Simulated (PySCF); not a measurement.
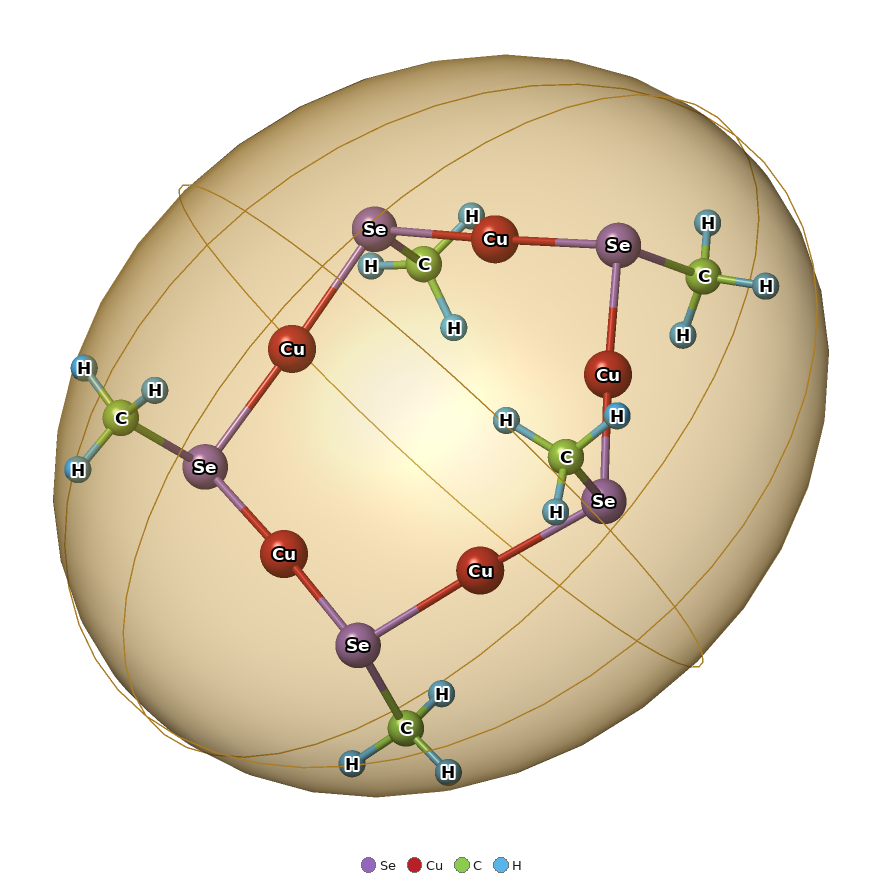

The ellipsoid shows the static dipole polarisability: its half-axes are proportional to the principal values. The species is neutral and a spin singlet. Computed geometry: GFN2-xTB optimisation. No frequency run is at hand to confirm it as a minimum. Level of theory: PBE/def2-SVP (PySCF 2.14.0).

Question: How large and how anisotropic is the polarisability?

Answer: Principal values 228.3, 334.3, 339.4 bohr³; mean 300.7 bohr³ (44.56 Å³); anisotropy 108.7 bohr³, so the longest axis is 1.49 times the shortest.

The geometry is semi-empirical. Around Cu, Se such bond lengths and angles can be off by a tenth of an ångström or more and by several degrees, and values that hang on the shape move with them.

Timing: the TDDFT PBE/def2-SVP run behind this (30 atoms in its input) took 85 s (wall time) on 2 threads of Arm Neoverse N1, with a peak memory of 1.3 GiB. The host was shared with other jobs, which can slow a run.
